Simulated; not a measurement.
Molecular dynamics, with input and output: CH$_{7}$NOSi (part 1 of 4)

The run: molecular dynamics of CH$_{7}$NOSi. Method and program: RKS r2SCAN-D4/6-31G.

It belongs to a series of runs on one base structure; here: dynamics from the start. Figures and captions count atoms from 1; the log counts them from 0 in places.

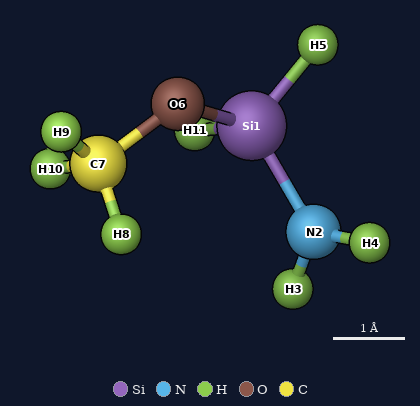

Figure 1. The input geometry (ball-and-stick view, seen at a tilt; atoms are numbered from 1 in the order of the input). Bond lengths as drawn: C–H 1.09 to 1.10 Å, C–O 1.45 Å, H–N 1.01 Å, H–Si 1.49 to 1.51 Å, N–Si 1.75 Å and O–Si 1.74 Å.

## Input
```yaml
crystal:
  periodic: [false, false, false]
  atoms:
    - { symbol: Si, position_ang: [0.097201, -0.003944, -0.046814] }
    - { symbol: "N", position_ang: [-0.149484, -0.13325, 1.683966] }
    - { symbol: H, position_ang: [-0.826339, -0.75952, 2.093218] }
    - { symbol: H, position_ang: [0.314853, 0.463082, 2.35284] }
    - { symbol: H, position_ang: [1.535073, 0.255884, -0.352231] }
    - { symbol: O, position_ang: [-0.684124, 1.331224, -0.838836] }
    - { symbol: C, position_ang: [-2.12618, 1.470961, -0.858486] }
    - { symbol: H, position_ang: [-2.523887, 1.63012, 0.153806] }
    - { symbol: H, position_ang: [-2.353438, 2.343955, -1.474729] }
    - { symbol: H, position_ang: [-2.611128, 0.585169, -1.297811] }
    - { symbol: H, position_ang: [-0.444247, -1.29678, -0.605523] }
basis:
  gaussian: { orbitals: "6-31G" }
hamiltonian:
  xc: r2scan
  dispersion: d4
md:
  timestep: 1.0
  n_steps: 166
  ensemble: nvt_nose_hoover
  temperature: 700.0
  initial_velocities: maxwell_boltzmann
  seed: 287728
  nose_hoover: { tau: 100.0, chain_length: 3 }
```

Launch command:
```bash
dft run input.yaml --threads 1 --pin off --max-ram 2048MiB --backend cpu --events-out ev --progress --plain --runs-dir out
```

## Output
```
Engine: dft, aarch64-unknown-linux-gnu
Functional definition: r2SCAN
  parameter k0 = 0.174
  parameter k1 = 0.065
  parameter a1 = 4.9479
  exchange = r2scan_x(k0 = k0, k1 = k1, a1 = a1)
  correlation = r2scan_c
760 factors; integrals over basis functions are off by at most 1.6e-4 eV
mean field evaluation 1: about -12551.0147 eV, gradient 6.9e1 eV
mean field evaluation 2: about -12528.5189 eV, gradient 1.2e2 eV
mean field evaluation 4: about -12560.3617 eV, gradient 9.9e0 eV
mean field evaluation 8: about -12560.5467 eV, gradient 9.1e-2 eV
mean field -12560.54671390 eV, -461.5915778916 hartree, gradient 2.7e-5 eV, S^2 0.000000; 0 other end points of the search recorded, 0 dependent functions left out
the calculation of the forces begins
reference -12560.54672299 eV, -461.5915782256 hartree; 21, 21 occupied and 33, 33 virtual orbitals, 760 factors
md step     0: t =     0.00 fs  T =   700.0 K  F+E_penalty+E_count = -12560.59311461 eV  E_kin = 0.814338 eV  conserved = -12559.77877661 eV  (24 SCF iters)
these checks for a lower state are left out or cut short: starts, cluster_reference, orbital_swaps, neighbouring_geometries, increment
760 factors; integrals over basis functions are off by at most 1.6e-4 eV
mean field evaluation 16: about -12560.4911 eV, gradient 1.9e0 eV
mean field -12560.49876601 eV, -461.5898158390 hartree, gradient 2.2e-5 eV, S^2 0.000000; 0 other end points of the search recorded, 0 dependent functions left out
the calculation of the forces begins
reference -12560.49877511 eV, -461.5898161736 hartree; 21, 21 occupied and 33, 33 virtual orbitals, 760 factors
md step     1: t =     1.00 fs  T =   660.0 K  F+E_penalty+E_count = -12560.54513193 eV  E_kin = 0.767847 eV  conserved = -12559.77728605 eV  (26 SCF iters, 3 dispersion substeps)
[... from here on the SCF iterations and repeated set-up lines of each step are left out, up to the last step ...]
md step     2: t =     2.00 fs  T =   561.3 K  F+E_penalty+E_count = -12560.42656050 eV  E_kin = 0.652944 eV  conserved = -12559.77362780 eV  (26 SCF iters, 3 dispersion substeps)
md step     3: t =     3.00 fs  T =   448.6 K  F+E_penalty+E_count = -12560.29274957 eV  E_kin = 0.521818 eV  conserved = -12559.77097394 eV  (26 SCF iters, 3 dispersion substeps)
md step     4: t =     4.00 fs  T =   356.9 K  F+E_penalty+E_count = -12560.18558455 eV  E_kin = 0.415225 eV  conserved = -12559.77046055 eV  (27 SCF iters, 3 dispersion substeps)
md step     5: t =     5.00 fs  T =   296.1 K  F+E_penalty+E_count = -12560.11514162 eV  E_kin = 0.344482 eV  conserved = -12559.77084469 eV  (27 SCF iters, 3 dispersion substeps)
md step     6: t =     6.00 fs  T =   262.6 K  F+E_penalty+E_count = -12560.07617857 eV  E_kin = 0.305497 eV  conserved = -12559.77097525 eV  (27 SCF iters, 3 dispersion substeps)
md step     7: t =     7.00 fs  T =   253.8 K  F+E_penalty+E_count = -12560.06569228 eV  E_kin = 0.295284 eV  conserved = -12559.77084032 eV  (27 SCF iters, 3 dispersion substeps)
md step     8: t =     8.00 fs  T =   269.4 K  F+E_penalty+E_count = -12560.08392375 eV  E_kin = 0.313402 eV  conserved = -12559.77113380 eV  (27 SCF iters, 3 dispersion substeps)
md step     9: t =     9.00 fs  T =   303.9 K  F+E_penalty+E_count = -12560.12482566 eV  E_kin = 0.353529 eV  conserved = -12559.77214658 eV  (27 SCF iters, 3 dispersion substeps)
md step    10: t =    10.00 fs  T =   344.0 K  F+E_penalty+E_count = -12560.17220547 eV  E_kin = 0.400189 eV  conserved = -12559.77317857 eV  (26 SCF iters, 3 dispersion substeps)
md step    11: t =    11.00 fs  T =   376.5 K  F+E_penalty+E_count = -12560.20979982 eV  E_kin = 0.438029 eV  conserved = -12559.77332267 eV  (26 SCF iters, 3 dispersion substeps)
md step    12: t =    12.00 fs  T =   398.1 K  F+E_penalty+E_count = -12560.23390206 eV  E_kin = 0.463131 eV  conserved = -12559.77278312 eV  (26 SCF iters, 3 dispersion substeps)
md step    13: t =    13.00 fs  T =   413.2 K  F+E_penalty+E_count = -12560.25071681 eV  E_kin = 0.480637 eV  conserved = -12559.77261582 eV  (26 SCF iters, 3 dispersion substeps)
md step    14: t =    14.00 fs  T =   423.0 K  F+E_penalty+E_count = -12560.26214942 eV  E_kin = 0.492133 eV  conserved = -12559.77313340 eV  (27 SCF iters, 3 dispersion substeps)
md step    15: t =    15.00 fs  T =   422.1 K  F+E_penalty+E_count = -12560.26096121 eV  E_kin = 0.490998 eV  conserved = -12559.77370682 eV  (27 SCF iters, 3 dispersion substeps)
md step    16: t =    16.00 fs  T =   404.0 K  F+E_penalty+E_count = -12560.23929046 eV  E_kin = 0.470026 eV  conserved = -12559.77366010 eV  (27 SCF iters, 3 dispersion substeps)
md step    17: t =    17.00 fs  T =   370.9 K  F+E_penalty+E_count = -12560.19905316 eV  E_kin = 0.431448 eV  conserved = -12559.77265127 eV  (27 SCF iters, 3 dispersion substeps)
md step    18: t =    18.00 fs  T =   336.1 K  F+E_penalty+E_count = -12560.15652811 eV  E_kin = 0.391020 eV  conserved = -12559.77118690 eV  (26 SCF iters, 3 dispersion substeps)
md step    19: t =    19.00 fs  T =   317.3 K  F+E_penalty+E_count = -12560.13359641 eV  E_kin = 0.369157 eV  conserved = -12559.77074383 eV  (27 SCF iters, 3 dispersion substeps)
md step    20: t =    20.00 fs  T =   319.1 K  F+E_penalty+E_count = -12560.13637172 eV  E_kin = 0.371242 eV  conserved = -12559.77208515 eV  (27 SCF iters, 3 dispersion substeps)
md step    21: t =    21.00 fs  T =   326.2 K  F+E_penalty+E_count = -12560.14553707 eV  E_kin = 0.379490 eV  conserved = -12559.77370473 eV  (27 SCF iters, 3 dispersion substeps)
md step    22: t =    22.00 fs  T =   320.2 K  F+E_penalty+E_count = -12560.13780264 eV  E_kin = 0.372507 eV  conserved = -12559.77369806 eV  (27 SCF iters, 3 dispersion substeps)
md step    23: t =    23.00 fs  T =   299.4 K  F+E_penalty+E_count = -12560.11183564 eV  E_kin = 0.348339 eV  conserved = -12559.77265388 eV  (27 SCF iters, 3 dispersion substeps)
md step    24: t =    24.00 fs  T =   273.8 K  F+E_penalty+E_count = -12560.08088696 eV  E_kin = 0.318548 eV  conserved = -12559.77223457 eV  (27 SCF iters, 3 dispersion substeps)
md step    25: t =    25.00 fs  T =   249.2 K  F+E_penalty+E_count = -12560.05134031 eV  E_kin = 0.289871 eV  conserved = -12559.77207648 eV  (27 SCF iters, 3 dispersion substeps)
md step    26: t =    26.00 fs  T =   229.3 K  F+E_penalty+E_count = -12560.02667041 eV  E_kin = 0.266750 eV  conserved = -12559.77121544 eV  (27 SCF iters, 3 dispersion substeps)
md step    27: t =    27.00 fs  T =   225.0 K  F+E_penalty+E_count = -12560.01996438 eV  E_kin = 0.261757 eV  conserved = -12559.77019376 eV  (27 SCF iters, 3 dispersion substeps)
md step    28: t =    28.00 fs  T =   248.2 K  F+E_penalty+E_count = -12560.04625258 eV  E_kin = 0.288737 eV  conserved = -12559.77026059 eV  (27 SCF iters, 3 dispersion substeps)
md step    29: t =    29.00 fs  T =   297.2 K  F+E_penalty+E_count = -12560.10402335 eV  E_kin = 0.345780 eV  conserved = -12559.77190616 eV  (27 SCF iters, 3 dispersion substeps)
md step    30: t =    30.00 fs  T =   351.2 K  F+E_penalty+E_count = -12560.16800188 eV  E_kin = 0.408520 eV  conserved = -12559.77428183 eV  (27 SCF iters, 3 dispersion substeps)
md step    31: t =    31.00 fs  T =   380.7 K  F+E_penalty+E_count = -12560.20247752 eV  E_kin = 0.442895 eV  conserved = -12559.77571146 eV  (27 SCF iters, 3 dispersion substeps)
md step    32: t =    32.00 fs  T =   369.3 K  F+E_penalty+E_count = -12560.18703804 eV  E_kin = 0.429646 eV  conserved = -12559.77492727 eV  (26 SCF iters, 3 dispersion substeps)
md step    33: t =    33.00 fs  T =   327.9 K  F+E_penalty+E_count = -12560.13496958 eV  E_kin = 0.381428 eV  conserved = -12559.77242492 eV  (27 SCF iters, 3 dispersion substeps)
md step    34: t =    34.00 fs  T =   287.2 K  F+E_penalty+E_count = -12560.08444373 eV  E_kin = 0.334130 eV  conserved = -12559.77042795 eV  (27 SCF iters, 3 dispersion substeps)
md step    35: t =    35.00 fs  T =   272.1 K  F+E_penalty+E_count = -12560.06574047 eV  E_kin = 0.316603 eV  conserved = -12559.77041252 eV  (27 SCF iters, 3 dispersion substeps)
md step    36: t =    36.00 fs  T =   284.0 K  F+E_penalty+E_count = -12560.07957531 eV  E_kin = 0.330356 eV  conserved = -12559.77169077 eV  (27 SCF iters, 3 dispersion substeps)
md step    37: t =    37.00 fs  T =   307.7 K  F+E_penalty+E_count = -12560.10687729 eV  E_kin = 0.358017 eV  conserved = -12559.77264939 eV  (27 SCF iters, 3 dispersion substeps)
md step    38: t =    38.00 fs  T =   331.5 K  F+E_penalty+E_count = -12560.13284898 eV  E_kin = 0.385688 eV  conserved = -12559.77241936 eV  (25 SCF iters, 3 dispersion substeps)
md step    39: t =    39.00 fs  T =   356.7 K  F+E_penalty+E_count = -12560.15971433 eV  E_kin = 0.414915 eV  conserved = -12559.77168671 eV  (28 SCF iters, 3 dispersion substeps)
md step    40: t =    40.00 fs  T =   389.9 K  F+E_penalty+E_count = -12560.19676314 eV  E_kin = 0.453634 eV  conserved = -12559.77183011 eV  (27 SCF iters, 3 dispersion substeps)
md step    41: t =    41.00 fs  T =   428.3 K  F+E_penalty+E_count = -12560.24078934 eV  E_kin = 0.498273 eV  conserved = -12559.77325295 eV  (27 SCF iters, 3 dispersion substeps)
md step    42: t =    42.00 fs  T =   454.6 K  F+E_penalty+E_count = -12560.27079104 eV  E_kin = 0.528895 eV  conserved = -12559.77487496 eV  (26 SCF iters, 3 dispersion substeps)
md step    43: t =    43.00 fs  T =   451.2 K  F+E_penalty+E_count = -12560.26448353 eV  E_kin = 0.524848 eV  conserved = -12559.77495768 eV  (26 SCF iters, 3 dispersion substeps)
md step    44: t =    44.00 fs  T =   419.7 K  F+E_penalty+E_count = -12560.22354541 eV  E_kin = 0.488266 eV  conserved = -12559.77289780 eV  (26 SCF iters, 3 dispersion substeps)
md step    45: t =    45.00 fs  T =   385.0 K  F+E_penalty+E_count = -12560.17927804 eV  E_kin = 0.447830 eV  conserved = -12559.77123042 eV  (26 SCF iters, 3 dispersion substeps)
md step    46: t =    46.00 fs  T =   364.6 K  F+E_penalty+E_count = -12560.15497946 eV  E_kin = 0.424199 eV  conserved = -12559.77262386 eV  (26 SCF iters, 3 dispersion substeps)
md step    47: t =    47.00 fs  T =   343.8 K  F+E_penalty+E_count = -12560.13082272 eV  E_kin = 0.399915 eV  conserved = -12559.77474321 eV  (27 SCF iters, 3 dispersion substeps)
md step    48: t =    48.00 fs  T =   299.7 K  F+E_penalty+E_count = -12560.07678598 eV  E_kin = 0.348608 eV  conserved = -12559.77386522 eV  (27 SCF iters, 3 dispersion substeps)
md step    49: t =    49.00 fs  T =   244.5 K  F+E_penalty+E_count = -12560.00699415 eV  E_kin = 0.284397 eV  conserved = -12559.76989069 eV  (27 SCF iters, 3 dispersion substeps)
md step    50: t =    50.00 fs  T =   226.7 K  F+E_penalty+E_count = -12559.98153667 eV  E_kin = 0.263706 eV  conserved = -12559.76655396 eV  (27 SCF iters, 3 dispersion substeps)
md step    51: t =    51.00 fs  T =   284.7 K  F+E_penalty+E_count = -12560.04913711 eV  E_kin = 0.331261 eV  conserved = -12559.76819557 eV  (27 SCF iters, 3 dispersion substeps)
md step    52: t =    52.00 fs  T =   398.3 K  F+E_penalty+E_count = -12560.18465737 eV  E_kin = 0.463348 eV  conserved = -12559.77381238 eV  (27 SCF iters, 3 dispersion substeps)
md step    53: t =    53.00 fs  T =   500.7 K  F+E_penalty+E_count = -12560.30468944 eV  E_kin = 0.582521 eV  conserved = -12559.77759575 eV  (27 SCF iters, 3 dispersion substeps)
md step    54: t =    54.00 fs  T =   544.8 K  F+E_penalty+E_count = -12560.35127088 eV  E_kin = 0.633749 eV  conserved = -12559.77639151 eV  (26 SCF iters, 3 dispersion substeps)
md step    55: t =    55.00 fs  T =   540.3 K  F+E_penalty+E_count = -12560.33903313 eV  E_kin = 0.628566 eV  conserved = -12559.77294587 eV  (27 SCF iters, 3 dispersion substeps)
md step    56: t =    56.00 fs  T =   524.8 K  F+E_penalty+E_count = -12560.31632083 eV  E_kin = 0.610556 eV  conserved = -12559.77182155 eV  (27 SCF iters, 3 dispersion substeps)
md step    57: t =    57.00 fs  T =   513.2 K  F+E_penalty+E_count = -12560.30044130 eV  E_kin = 0.597072 eV  conserved = -12559.77294990 eV  (25 SCF iters, 3 dispersion substeps)
md step    58: t =    58.00 fs  T =   494.3 K  F+E_penalty+E_count = -12560.27544285 eV  E_kin = 0.575038 eV  conserved = -12559.77344186 eV  (27 SCF iters, 3 dispersion substeps)
md step    59: t =    59.00 fs  T =   460.6 K  F+E_penalty+E_count = -12560.23201404 eV  E_kin = 0.535883 eV  conserved = -12559.77248106 eV  (27 SCF iters, 3 dispersion substeps)
md step    60: t =    60.00 fs  T =   422.7 K  F+E_penalty+E_count = -12560.18309332 eV  E_kin = 0.491737 eV  conserved = -12559.77081122 eV  (27 SCF iters, 3 dispersion substeps)
md step    61: t =    61.00 fs  T =   400.8 K  F+E_penalty+E_count = -12560.15368510 eV  E_kin = 0.466265 eV  conserved = -12559.76981074 eV  (27 SCF iters, 3 dispersion substeps)
md step    62: t =    62.00 fs  T =   406.1 K  F+E_penalty+E_count = -12560.15823362 eV  E_kin = 0.472394 eV  conserved = -12559.77114958 eV  (27 SCF iters, 3 dispersion substeps)
md step    63: t =    63.00 fs  T =   422.0 K  F+E_penalty+E_count = -12560.17673053 eV  E_kin = 0.490890 eV  conserved = -12559.77418943 eV  (27 SCF iters, 3 dispersion substeps)
md step    64: t =    64.00 fs  T =   414.1 K  F+E_penalty+E_count = -12560.16576090 eV  E_kin = 0.481731 eV  conserved = -12559.77548788 eV  (27 SCF iters, 3 dispersion substeps)
md step    65: t =    65.00 fs  T =   369.6 K  F+E_penalty+E_count = -12560.10842851 eV  E_kin = 0.429927 eV  conserved = -12559.77291322 eV  (27 SCF iters, 3 dispersion substeps)
md step    66: t =    66.00 fs  T =   320.2 K  F+E_penalty+E_count = -12560.04436595 eV  E_kin = 0.372520 eV  conserved = -12559.76889686 eV  (27 SCF iters, 3 dispersion substeps)
md step    67: t =    67.00 fs  T =   312.3 K  F+E_penalty+E_count = -12560.03231335 eV  E_kin = 0.363326 eV  conserved = -12559.76849765 eV  (27 SCF iters, 3 dispersion substeps)
md step    68: t =    68.00 fs  T =   351.0 K  F+E_penalty+E_count = -12560.07837726 eV  E_kin = 0.408389 eV  conserved = -12559.77212111 eV  (27 SCF iters, 3 dispersion substeps)
md step    69: t =    69.00 fs  T =   395.0 K  F+E_penalty+E_count = -12560.12949689 eV  E_kin = 0.459546 eV  conserved = -12559.77507528 eV  (27 SCF iters, 3 dispersion substeps)
md step    70: t =    70.00 fs  T =   406.1 K  F+E_penalty+E_count = -12560.13881843 eV  E_kin = 0.472458 eV  conserved = -12559.77473730 eV  (27 SCF iters, 3 dispersion substeps)
md step    71: t =    71.00 fs  T =   384.8 K  F+E_penalty+E_count = -12560.10808106 eV  E_kin = 0.447674 eV  conserved = -12559.77203118 eV  (27 SCF iters, 3 dispersion substeps)
md step    72: t =    72.00 fs  T =   362.8 K  F+E_penalty+E_count = -12560.07677662 eV  E_kin = 0.422110 eV  conserved = -12559.76939656 eV  (27 SCF iters, 3 dispersion substeps)
md step    73: t =    73.00 fs  T =   371.3 K  F+E_penalty+E_count = -12560.08359748 eV  E_kin = 0.431918 eV  conserved = -12559.76949750 eV  (27 SCF iters, 3 dispersion substeps)
md step    74: t =    74.00 fs  T =   408.7 K  F+E_penalty+E_count = -12560.12661027 eV  E_kin = 0.475477 eV  conserved = -12559.77226883 eV  (26 SCF iters, 3 dispersion substeps)
md step    75: t =    75.00 fs  T =   442.9 K  F+E_penalty+E_count = -12560.16485015 eV  E_kin = 0.515301 eV  conserved = -12559.77434162 eV  (27 SCF iters, 3 dispersion substeps)
md step    76: t =    76.00 fs  T =   448.9 K  F+E_penalty+E_count = -12560.16691072 eV  E_kin = 0.522200 eV  conserved = -12559.77336414 eV  (25 SCF iters, 3 dispersion substeps)
md step    77: t =    77.00 fs  T =   435.5 K  F+E_penalty+E_count = -12560.14529787 eV  E_kin = 0.506642 eV  conserved = -12559.77116645 eV  (27 SCF iters, 3 dispersion substeps)
md step    78: t =    78.00 fs  T =   425.3 K  F+E_penalty+E_count = -12560.12991378 eV  E_kin = 0.494718 eV  conserved = -12559.77148911 eV  (27 SCF iters, 3 dispersion substeps)
md step    79: t =    79.00 fs  T =   415.4 K  F+E_penalty+E_count = -12560.11675368 eV  E_kin = 0.483226 eV  conserved = -12559.77354247 eV  (27 SCF iters, 3 dispersion substeps)
md step    80: t =    80.00 fs  T =   384.7 K  F+E_penalty+E_count = -12560.07753748 eV  E_kin = 0.447564 eV  conserved = -12559.77355769 eV  (27 SCF iters, 3 dispersion substeps)
md step    81: t =    81.00 fs  T =   332.7 K  F+E_penalty+E_count = -12560.01132117 eV  E_kin = 0.387011 eV  conserved = -12559.77112146 eV  (27 SCF iters, 3 dispersion substeps)
md step    82: t =    82.00 fs  T =   287.7 K  F+E_penalty+E_count = -12559.95363679 eV  E_kin = 0.334714 eV  conserved = -12559.76855151 eV  (27 SCF iters, 3 dispersion substeps)
md step    83: t =    83.00 fs  T =   281.7 K  F+E_penalty+E_count = -12559.94348930 eV  E_kin = 0.327719 eV  conserved = -12559.76801215 eV  (27 SCF iters, 3 dispersion substeps)
md step    84: t =    84.00 fs  T =   321.4 K  F+E_penalty+E_count = -12559.98904639 eV  E_kin = 0.373883 eV  conserved = -12559.77020222 eV  (27 SCF iters, 3 dispersion substeps)
md step    85: t =    85.00 fs  T =   379.8 K  F+E_penalty+E_count = -12560.05681922 eV  E_kin = 0.441859 eV  conserved = -12559.77327913 eV  (27 SCF iters, 3 dispersion substeps)
md step    86: t =    86.00 fs  T =   418.1 K  F+E_penalty+E_count = -12560.09876375 eV  E_kin = 0.486355 eV  conserved = -12559.77448305 eV  (27 SCF iters, 3 dispersion substeps)
md step    87: t =    87.00 fs  T =   418.3 K  F+E_penalty+E_count = -12560.09359789 eV  E_kin = 0.486648 eV  conserved = -12559.77297767 eV  (27 SCF iters, 3 dispersion substeps)
md step    88: t =    88.00 fs  T =   395.4 K  F+E_penalty+E_count = -12560.06056833 eV  E_kin = 0.459934 eV  conserved = -12559.77052432 eV  (26 SCF iters, 3 dispersion substeps)
md step    89: t =    89.00 fs  T =   375.9 K  F+E_penalty+E_count = -12560.03359858 eV  E_kin = 0.437289 eV  conserved = -12559.76987472 eV  (27 SCF iters, 3 dispersion substeps)
md step    90: t =    90.00 fs  T =   369.0 K  F+E_penalty+E_count = -12560.02296479 eV  E_kin = 0.429230 eV  conserved = -12559.77086478 eV  (27 SCF iters, 3 dispersion substeps)
md step    91: t =    91.00 fs  T =   365.8 K  F+E_penalty+E_count = -12560.01607545 eV  E_kin = 0.425567 eV  conserved = -12559.77117068 eV  (27 SCF iters, 3 dispersion substeps)
```

The r2SCAN-D4/6-31G dynamics run behind this (11 atoms in its input) took 9.7 min on one thread of Arm Neoverse V2, with a peak memory of 0.12 GiB. The host was shared, and the program was a development build.
